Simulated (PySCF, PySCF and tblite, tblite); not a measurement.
# C₇H₁₃FO: a path driven as ring inversion, and NMR exchange, part 2 of 3

PySCF and tblite. Atoms count from 0. The steps go on from the part before.

### Step 12. Saddle search, leg 4

Job settings and geometry (Å):

```
{"job": {"xc": "GFN2-xTB", "basis": "xTB", "kind": "saddle"}, "charge": 0, "multiplicity": 1}
C      2.909011     0.571966    -0.327347
O      1.785867    -0.217375    -0.614026
C      0.781344    -0.214501     0.389227
C     -0.035651    -1.498964     0.185134
C     -1.296616    -1.277377    -0.634437
C     -2.186769    -0.297301     0.114263
C     -1.540347     1.079589     0.125087
F     -1.790148     1.673145    -1.107437
C     -0.022431     1.113683     0.368455
H      3.623246     0.389429    -1.127988
H      2.671973     1.641933    -0.294418
H      3.360129     0.283089     0.631326
H      1.289060    -0.288250     1.366416
H     -0.310075    -1.911442     1.158100
H      0.621120    -2.213711    -0.311925
H     -1.814529    -2.225324    -0.784239
H     -1.045499    -0.870617    -1.614655
H     -3.162294    -0.205499    -0.367041
H     -2.337519    -0.632690     1.142648
H     -2.050929     1.727821     0.849202
H      0.388192     1.717762    -0.444221
H      0.162865     1.654633     1.297873
```

Output:

```text
step      E/eV     max force
  0    -827.82374   0.0394
  1    -827.81907   0.0847
  2    -827.82218   0.0312
  3    -827.81982   0.0408
  4    -827.81880   0.0536
  5    -827.81899   0.0323
  6    -827.81908   0.0042
lowest wavenumbers (cm-1): -106.6 27.7 108.8 186.9 226.2 305.4
```

Point group C1; 1 imaginary mode, 107i cm⁻¹, carried by C8, F7, O1, H21. Steps downhill from it reached both ends.

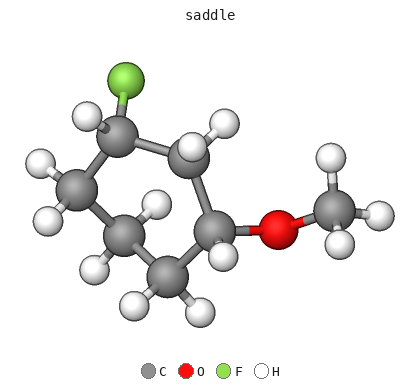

The saddle point.

### Step 13. Shieldings, start: PBE0/pcSseg-1 in cyclohexane

Job settings and geometry (Å):

```
{"job": {"kind": "nmr", "xc": "PBE0", "basis": "pcSseg-1", "solvent": "cyclohexane", "pop": false}, "charge": 0, "multiplicity": 1}
C      3.012164     0.503234     0.120652
O      2.036579    -0.267828    -0.532201
C      0.745643    -0.218302     0.041463
C     -0.049604    -1.385446    -0.545945
C     -1.472387    -1.412487     0.002117
C     -2.188316    -0.097905    -0.291271
C     -1.395709     1.057744     0.304045
F     -2.033464     2.252997     0.013271
C      0.021969     1.103901    -0.249636
H      3.961563     0.250098    -0.347484
H      2.834421     1.578257     0.008099
H      3.058707     0.262069     1.190113
H      0.828054    -0.344827     1.135970
H      0.467981    -2.316533    -0.313402
H     -0.063682    -1.274746    -1.630950
H     -1.443929    -1.576934     1.081939
H     -2.023623    -2.239044    -0.447921
H     -2.270649     0.053001    -1.369284
H     -3.195719    -0.104075     0.128324
H     -1.380494     0.992642     1.400869
H     -0.015458     1.259092    -1.329761
H      0.555540     1.944476     0.197668
```

Output:

```text
coarse grid: 17840 points
cycle   1  E = -448.9120466000  dE =  1.090e+00  |g| = 7.110e-01  |ddm| = 3.999e+00
cycle   2  E = -448.8465953413  dE =  6.545e-02  |g| = 9.675e-01  |ddm| = 1.433e+00
cycle   3  E = -449.0056834702  dE = -1.591e-01  |g| = 9.524e-02  |ddm| = 8.970e-01
cycle   4  E = -449.0071557427  dE = -1.472e-03  |g| = 4.170e-02  |ddm| = 9.542e-02
cycle   5  E = -449.0075346782  dE = -3.789e-04  |g| = 5.577e-03  |ddm| = 3.861e-02
cycle   6  E = -449.0075404901  dE = -5.812e-06  |g| = 1.889e-03  |ddm| = 6.097e-03
final grid: 171104 points
cycle   7  E = -449.0818214146  dE = -7.187e-05  |g| = 1.321e-02  |ddm| = 4.159e-02
cycle   8  E = -449.0817860466  dE =  3.537e-05  |g| = 1.921e-02  |ddm| = 2.413e-02
cycle   9  E = -449.0818574074  dE = -7.136e-05  |g| = 1.503e-03  |ddm| = 1.470e-02
cycle  10  E = -449.0818578507  dE = -4.433e-07  |g| = 3.053e-04  |ddm| = 1.596e-03
cycle  11  E = -449.0818578689  dE = -1.825e-08  |g| = 7.156e-05  |ddm| = 3.181e-04
cycle  12  E = -449.0818578699  dE = -9.557e-10  |g| = 2.926e-05  |ddm| = 8.036e-05
converged SCF energy = -449.0818578699

GIAO shielding tensors (ppm)
atom      isotropic    diamagn.    paramagn.     s11        s22        s33       span
  0 C      128.898     243.796    -114.897     92.768    109.926    184.000     91.232
  1 O      294.785     396.814    -102.029    263.215    280.049    341.092     77.877
  2 C      104.825     247.631    -142.807     76.996     85.845    151.633     74.636
  3 C      150.475     246.911     -96.437    142.049    149.090    160.285     18.236
  4 C      163.881     248.965     -85.084    155.947    164.511    171.185     15.237
  5 C      150.603     249.066     -98.463    141.489    151.487    158.833     17.343
  6 C       92.531     245.448    -152.917     53.596     75.390    148.607     95.011
  7 F      377.773     471.587     -93.814    353.323    378.293    401.704     48.381
  8 C      146.801     250.384    -103.583    123.643    157.338    159.423     35.780
  9 H       27.818      27.530       0.288     23.572     25.243     34.639     11.067
 10 H       27.917      29.366      -1.449     23.239     26.342     34.170     10.931
 11 H       28.600      29.084      -0.485     24.914     25.877     35.008     10.093
 12 H       28.710      33.827      -5.117     25.984     29.623     30.523      4.539
 13 H       29.862      31.008      -1.146     25.150     28.748     35.687     10.536
 14 H       30.532      31.710      -1.178     27.079     29.443     35.074      7.995
 15 H       30.540      31.030      -0.489     26.579     28.478     36.565      9.986
 16 H       29.907      28.964       0.944     24.504     27.753     37.465     12.962
 17 H       30.309      30.503      -0.194     27.508     28.324     35.096      7.588
 18 H       29.581      28.893       0.687     25.127     27.763     35.852     10.726
 19 H       27.146      31.018      -3.873     24.054     28.031     29.353      5.299
 20 H       30.549      32.122      -1.573     27.863     29.464     34.321      6.458
 21 H       28.903      32.104      -3.200     23.971     29.589     33.150      9.179
```

Run time: 34 s. Hardware: 1 thread of Arm Neoverse V2, shared host; peak memory 1.1 GiB.

This run: HOMO -7.36 eV, LUMO 1.41 eV; dipole 1.92 D.

### Step 14. Shieldings, saddle of leg 4: PBE0/pcSseg-1 in cyclohexane

Job settings and geometry (Å):

```
{"job": {"kind": "nmr", "xc": "PBE0", "basis": "pcSseg-1", "solvent": "cyclohexane", "pop": false}, "charge": 0, "multiplicity": 1}
C      2.902495     0.567780    -0.334651
O      1.792207    -0.249819    -0.590530
C      0.782894    -0.220520     0.408145
C     -0.042197    -1.499245     0.218575
C     -1.268081    -1.270588    -0.650721
C     -2.188860    -0.301762     0.075611
C     -1.544440     1.075134     0.180768
F     -1.862064     1.777261    -0.978327
C     -0.013905     1.108250     0.334383
H      3.612207     0.379028    -1.137976
H      2.645171     1.633281    -0.327289
H      3.366103     0.313491     0.627756
H      1.280472    -0.272234     1.391611
H     -0.359697    -1.875047     1.193480
H      0.617824    -2.238507    -0.236132
H     -1.781001    -2.216905    -0.827435
H     -0.970973    -0.853269    -1.613005
H     -3.136243    -0.186570    -0.454096
H     -2.401294    -0.677492     1.078481
H     -2.019968     1.652872     0.984316
H      0.354306     1.637967    -0.547754
H      0.235043     1.716895     1.204790
```

Output:

```text
coarse grid: 17840 points
cycle   1  E = -448.8912989387  dE =  1.076e+00  |g| = 7.292e-01  |ddm| = 4.002e+00
cycle   2  E = -448.8119025178  dE =  7.940e-02  |g| = 1.018e+00  |ddm| = 1.394e+00
cycle   3  E = -448.9905534508  dE = -1.787e-01  |g| = 9.228e-02  |ddm| = 8.830e-01
cycle   4  E = -448.9918935151  dE = -1.340e-03  |g| = 4.195e-02  |ddm| = 8.798e-02
cycle   5  E = -448.9922702492  dE = -3.767e-04  |g| = 6.313e-03  |ddm| = 3.654e-02
cycle   6  E = -448.9922771653  dE = -6.916e-06  |g| = 2.289e-03  |ddm| = 6.653e-03
final grid: 171104 points
cycle   7  E = -449.0657278602  dE = -6.087e-05  |g| = 1.343e-02  |ddm| = 4.053e-02
cycle   8  E = -449.0656940014  dE =  3.386e-05  |g| = 1.917e-02  |ddm| = 2.263e-02
cycle   9  E = -449.0657645735  dE = -7.057e-05  |g| = 1.491e-03  |ddm| = 1.350e-02
cycle  10  E = -449.0657650176  dE = -4.442e-07  |g| = 2.880e-04  |ddm| = 1.522e-03
cycle  11  E = -449.0657650338  dE = -1.616e-08  |g| = 7.170e-05  |ddm| = 3.216e-04
cycle  12  E = -449.0657650348  dE = -9.726e-10  |g| = 2.850e-05  |ddm| = 7.867e-05
converged SCF energy = -449.0657650348

GIAO shielding tensors (ppm)
atom      isotropic    diamagn.    paramagn.     s11        s22        s33       span
  0 C      128.121     243.466    -115.345     92.588    108.621    183.155     90.567
  1 O      269.569     398.683    -129.113    198.910    269.957    339.841    140.931
  2 C      112.332     245.140    -132.808     87.566     93.944    155.485     67.919
  3 C      149.375     246.575     -97.200    136.462    149.091    162.574     26.112
  4 C      167.796     246.955     -79.160    162.750    168.607    172.029      9.280
  5 C      150.127     248.692     -98.565    139.598    148.001    162.782     23.185
  6 C       97.777     240.242    -142.465     62.165     79.665    151.500     89.335
  7 F      353.251     474.265    -121.014    246.691    377.136    435.927    189.236
  8 C      149.903     248.957     -99.054    120.411    159.522    169.774     49.363
  9 H       27.914      27.888       0.026     23.627     25.325     34.790     11.163
 10 H       28.073      29.334      -1.261     23.518     26.635     34.066     10.549
 11 H       28.594      28.553       0.041     24.632     26.162     34.989     10.357
 12 H       28.394      32.950      -4.556     26.269     26.862     32.051      5.782
 13 H       30.275      31.096      -0.821     25.919     28.834     36.072     10.153
 14 H       29.723      30.843      -1.120     25.164     28.885     35.120      9.956
 15 H       30.262      29.338       0.924     24.652     28.108     38.025     13.373
 16 H       30.008      30.812      -0.804     27.270     28.090     34.665      7.395
 17 H       29.541      28.836       0.705     25.435     27.463     35.726     10.290
 18 H       30.461      30.357       0.105     26.545     28.500     36.339      9.794
 19 H       26.630      29.009      -2.379     23.810     25.394     30.685      6.875
 20 H       29.568      31.707      -2.139     24.582     31.260     32.862      8.280
 21 H       28.953      31.300      -2.347     23.678     29.142     34.039     10.361
```

Wall time 34 s (1 thread of Arm Neoverse V2, shared host); peak memory 1.2 GiB.

In short: HOMO -7.25 eV, LUMO 1.24 eV; dipole 2.63 D.

### Step 15. Shieldings, end: PBE0/pcSseg-1 in cyclohexane

Job settings and geometry (Å):

```
{"job": {"kind": "nmr", "xc": "PBE0", "basis": "pcSseg-1", "solvent": "cyclohexane", "pop": false}, "charge": 0, "multiplicity": 1}
C      2.483151     0.739660    -0.856265
O      1.485475    -0.240501    -0.750638
C      0.825101    -0.309434     0.493695
C     -0.077555    -1.543928     0.439246
C     -1.175407    -1.333440    -0.598194
C     -2.048506    -0.140846    -0.220975
C     -1.211645     1.126611    -0.083686
F     -0.776983     1.531163    -1.332209
C     -0.012879     0.933809     0.841561
H      3.039041     0.508579    -1.763502
H      2.063246     1.746826    -0.948607
H      3.163409     0.709742     0.005179
H      1.581854    -0.432991     1.292003
H     -0.511078    -1.717456     1.426127
H      0.528959    -2.407615     0.166321
H     -1.791281    -2.230389    -0.680368
H     -0.705104    -1.143047    -1.563064
H     -2.811692     0.022850    -0.983893
H     -2.548244    -0.324046     0.732672
H     -1.831961     1.958314     0.282708
H      0.611057     1.828557     0.807169
H     -0.384749     0.819226     1.860762
```

Output:

```text
coarse grid: 17840 points
cycle   1  E = -448.9070644010  dE =  1.102e+00  |g| = 7.197e-01  |ddm| = 3.996e+00
cycle   2  E = -448.8301509767  dE =  7.691e-02  |g| = 1.001e+00  |ddm| = 1.443e+00
cycle   3  E = -449.0050442859  dE = -1.749e-01  |g| = 9.162e-02  |ddm| = 9.259e-01
cycle   4  E = -449.0063244153  dE = -1.280e-03  |g| = 4.130e-02  |ddm| = 8.770e-02
cycle   5  E = -449.0066787603  dE = -3.543e-04  |g| = 6.966e-03  |ddm| = 3.663e-02
cycle   6  E = -449.0066868346  dE = -8.074e-06  |g| = 2.504e-03  |ddm| = 7.129e-03
final grid: 171104 points
cycle   7  E = -449.0801357111  dE = -6.192e-05  |g| = 1.330e-02  |ddm| = 3.987e-02
cycle   8  E = -449.0801042663  dE =  3.144e-05  |g| = 1.873e-02  |ddm| = 2.306e-02
cycle   9  E = -449.0801718739  dE = -6.761e-05  |g| = 1.409e-03  |ddm| = 1.354e-02
cycle  10  E = -449.0801722677  dE = -3.937e-07  |g| = 3.330e-04  |ddm| = 1.577e-03
cycle  11  E = -449.0801722891  dE = -2.140e-08  |g| = 7.689e-05  |ddm| = 3.668e-04
cycle  12  E = -449.0801722901  dE = -1.069e-09  |g| = 3.065e-05  |ddm| = 8.568e-05
cycle  13  E = -449.0801722903  dE = -2.073e-10  |g| = 4.056e-06  |ddm| = 2.440e-05
converged SCF energy = -449.0801722903

GIAO shielding tensors (ppm)
atom      isotropic    diamagn.    paramagn.     s11        s22        s33       span
  0 C      128.645     243.798    -115.153     94.763    107.973    183.199     88.436
  1 O      296.532     398.913    -102.381    255.013    295.859    338.725     83.712
  2 C      109.029     244.902    -135.873     84.532     90.457    152.099     67.567
  3 C      150.674     247.288     -96.614    140.826    150.303    160.894     20.068
  4 C      168.478     246.489     -78.011    159.701    170.246    175.487     15.786
  5 C      151.839     248.895     -97.056    143.541    152.201    159.774     16.233
  6 C       95.898     239.678    -143.780     60.333     78.145    149.214     88.881
  7 F      389.221     476.762     -87.542    334.063    399.642    433.956     99.893
  8 C      153.578     251.104     -97.526    136.016    154.133    170.587     34.571
  9 H       27.780      28.264      -0.483     23.575     25.097     34.668     11.093
 10 H       27.855      30.045      -2.190     23.285     26.784     33.495     10.211
 11 H       28.637      28.762      -0.125     24.760     25.803     35.347     10.586
 12 H       28.107      32.076      -3.969     24.883     26.736     32.703      7.820
 13 H       30.362      31.049      -0.687     26.941     28.056     36.089      9.148
 14 H       29.745      30.444      -0.699     25.529     27.681     36.025     10.497
 15 H       30.405      29.121       1.283     24.854     28.183     38.177     13.324
 16 H       29.269      30.648      -1.379     26.194     28.297     33.318      7.124
 17 H       29.587      28.826       0.761     25.373     27.230     36.159     10.786
 18 H       30.371      30.213       0.158     26.941     27.966     36.206      9.265
 19 H       26.661      29.037      -2.376     23.354     25.610     31.020      7.666
 20 H       29.063      31.817      -2.755     25.377     28.371     33.440      8.063
 21 H       30.647      32.071      -1.424     27.668     27.720     36.554      8.886
```

Wall time 36 s (1 thread of Arm Neoverse V2, shared host); peak memory 1.1 GiB.

This run: HOMO -7.14 eV, LUMO 1.27 eV; dipole 2.53 D.

### Step 16. Single-point energy, saddle of leg 1: PBE0/pcSseg-1 in cyclohexane

Job settings and geometry (Å):

```
{"job": {"kind": "sp", "xc": "PBE0", "basis": "pcSseg-1", "solvent": "cyclohexane", "pop": false}, "charge": 0, "multiplicity": 1}
C      3.029533     0.448465     0.126497
O      2.001136    -0.194014    -0.580584
C      0.768204    -0.273232     0.108481
C     -0.102682    -1.297188    -0.608138
C     -1.407985    -1.431739     0.160476
C     -2.247960    -0.169655    -0.010631
C     -1.455334     1.148479     0.007039
F     -1.710294     1.791979    -1.201675
C      0.072958     1.101887     0.184191
H      3.928740     0.340409    -0.477141
H      2.824655     1.514318     0.277745
H      3.190229    -0.021606     1.105488
H      0.960669    -0.636664     1.133978
H      0.431929    -2.245970    -0.652102
H     -0.287810    -0.961226    -1.628484
H     -1.186551    -1.598176     1.217451
H     -1.978511    -2.289304    -0.198216
H     -2.746451    -0.211559    -0.981437
H     -3.025269    -0.138458     0.754158
H     -1.877956     1.827624     0.758518
H      0.487218     1.710937    -0.623588
H      0.331532     1.584691     1.127975
```

Output:

```text
coarse grid: 17840 points
cycle   1  E = -448.8926744060  dE =  1.075e+00  |g| = 7.239e-01  |ddm| = 4.017e+00
cycle   2  E = -448.8191224798  dE =  7.355e-02  |g| = 1.001e+00  |ddm| = 1.423e+00
cycle   3  E = -448.9899649769  dE = -1.708e-01  |g| = 9.322e-02  |ddm| = 8.997e-01
cycle   4  E = -448.9913629356  dE = -1.398e-03  |g| = 4.185e-02  |ddm| = 9.219e-02
cycle   5  E = -448.9917470819  dE = -3.841e-04  |g| = 6.096e-03  |ddm| = 3.813e-02
cycle   6  E = -448.9917537150  dE = -6.633e-06  |g| = 2.256e-03  |ddm| = 6.685e-03
final grid: 171104 points
cycle   7  E = -449.0652332233  dE = -5.931e-05  |g| = 1.349e-02  |ddm| = 3.888e-02
cycle   8  E = -449.0651965687  dE =  3.665e-05  |g| = 1.959e-02  |ddm| = 2.361e-02
cycle   9  E = -449.0652697364  dE = -7.317e-05  |g| = 1.449e-03  |ddm| = 1.450e-02
cycle  10  E = -449.0652701608  dE = -4.244e-07  |g| = 2.860e-04  |ddm| = 1.587e-03
cycle  11  E = -449.0652701771  dE = -1.623e-08  |g| = 6.741e-05  |ddm| = 3.114e-04
cycle  12  E = -449.0652701779  dE = -8.756e-10  |g| = 2.603e-05  |ddm| = 7.407e-05
converged SCF energy = -449.0652701779
```

Run time: 17 s. Hardware: 1 thread of Arm Neoverse V2, shared host; peak memory 0.9 GiB.

This run: HOMO -7.25 eV, LUMO 1.24 eV; dipole 2.85 D.

Single-point energy, minimum 1: PBE0/pcSseg-1 in cyclohexane:

Job settings and geometry (Å):

```
{"job": {"kind": "sp", "xc": "PBE0", "basis": "pcSseg-1", "solvent": "cyclohexane", "pop": false}, "charge": 0, "multiplicity": 1}
C      2.966868     0.437670     0.334625
O      2.041181    -0.246575    -0.468680
C      0.711234    -0.221676     0.009056
C     -0.093260    -1.231649    -0.804758
C     -1.484307    -1.432409    -0.197881
C     -2.025906    -0.139776     0.429593
C     -1.457461     1.093127    -0.262448
F     -1.816629     1.068240    -1.600182
C      0.066045     1.170019    -0.137307
H      3.948924     0.228838    -0.085717
H      2.797380     1.520276     0.329375
H      2.932489     0.080015     1.371891
H      0.708525    -0.520868     1.072100
H      0.449751    -2.175586    -0.841936
H     -0.172438    -0.853453    -1.823969
H     -1.450352    -2.208526     0.568432
H     -2.161750    -1.770106    -0.982226
H     -3.114717    -0.122130     0.367030
H     -1.747827    -0.076073     1.482541
H     -1.919339     2.007763     0.133249
H      0.461273     1.634256    -1.043423
H      0.322623     1.802006     0.714128
```

Output:

```text
coarse grid: 17840 points
cycle   1  E = -448.9018267653  dE =  1.085e+00  |g| = 7.152e-01  |ddm| = 4.039e+00
cycle   2  E = -448.8316644193  dE =  7.016e-02  |g| = 9.835e-01  |ddm| = 1.421e+00
cycle   3  E = -448.9973074275  dE = -1.656e-01  |g| = 9.299e-02  |ddm| = 8.942e-01
cycle   4  E = -448.9986711521  dE = -1.364e-03  |g| = 4.175e-02  |ddm| = 9.023e-02
cycle   5  E = -448.9990521315  dE = -3.810e-04  |g| = 6.376e-03  |ddm| = 3.797e-02
cycle   6  E = -448.9990593592  dE = -7.228e-06  |g| = 2.321e-03  |ddm| = 7.183e-03
final grid: 171104 points
cycle   7  E = -449.0728886181  dE = -7.049e-05  |g| = 1.364e-02  |ddm| = 4.576e-02
cycle   8  E = -449.0728515684  dE =  3.705e-05  |g| = 1.969e-02  |ddm| = 2.467e-02
cycle   9  E = -449.0729273119  dE = -7.574e-05  |g| = 1.523e-03  |ddm| = 1.485e-02
cycle  10  E = -449.0729277700  dE = -4.580e-07  |g| = 3.363e-04  |ddm| = 1.665e-03
cycle  11  E = -449.0729277916  dE = -2.160e-08  |g| = 7.452e-05  |ddm| = 3.544e-04
cycle  12  E = -449.0729277926  dE = -1.050e-09  |g| = 2.904e-05  |ddm| = 8.955e-05
cycle  13  E = -449.0729277928  dE = -1.921e-10  |g| = 3.067e-06  |ddm| = 2.260e-05
converged SCF energy = -449.0729277928
```

It took 19 s on 1 thread of Arm Neoverse V2, shared host; peak memory 0.89 GiB.

Key values: HOMO -7.25 eV, LUMO 1.27 eV; dipole 2.96 D.

[end of part 2 of 3]
